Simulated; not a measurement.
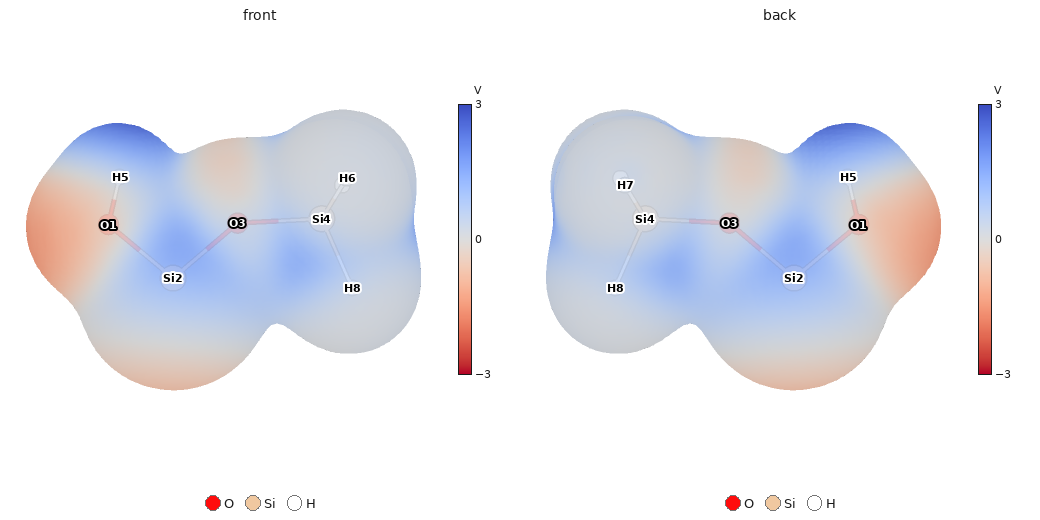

Figure 1: H₄O₂Si₂ (SMILES O[Si]O[SiH3]). The electrostatic potential painted on the density surface at 0.002 e/bohr³, seen from the front and from behind; red is negative and blue positive.

Level of theory: RKS PBE0-D4/def2-SVP.

The calculation's input:

```
crystal:
  periodic: [false, false, false]
  atoms:
    - { symbol: O, position_ang: [-0.5243, 2.0425, -1.8819] }
    - { symbol: Si, position_ang: [-0.311, 1.7064, -0.3036] }
    - { symbol: O, position_ang: [-0.0787, 0.0809, -0.2112] }
    - { symbol: Si, position_ang: [-0.15788, -1.25091, -1.23722] }
    - { symbol: H, position_ang: [-0.5378, 1.3312, -2.5289] }
    - { symbol: H, position_ang: [0.98838, -1.04582, -2.24608] }
    - { symbol: H, position_ang: [-1.41399, -1.35093, -1.94381] }
    - { symbol: H, position_ang: [0.12221, -2.46805, -0.45114] }
basis:
  gaussian: { orbitals: def2-SVP }
hamiltonian:
  xc: pbe0
  dispersion: d4
relax:
  f_tol: 0.015
  max_steps: 40
output:
  orbitals: {}
```

Launched as:

```sh
dft run input.yaml --threads 1 --pin off --max-ram 2048MiB --backend cpu --events-out ev --progress --plain --runs-dir out
```

The fields are those of the relaxed geometry.

**Where is the surface potential most negative and most positive?**

The most negative region (about −1.4 V) lies over O1, the most positive (about +2.4 V) over H5. O1 is a likely acceptor of a hydrogen bond.

Run time: the PBE0-D4/def2-SVP relaxation behind this (8 atoms in its input) took 45 s of wall time on one thread of AMD EPYC 7R13 (Zen 3). The host was shared, and the program was a development build.
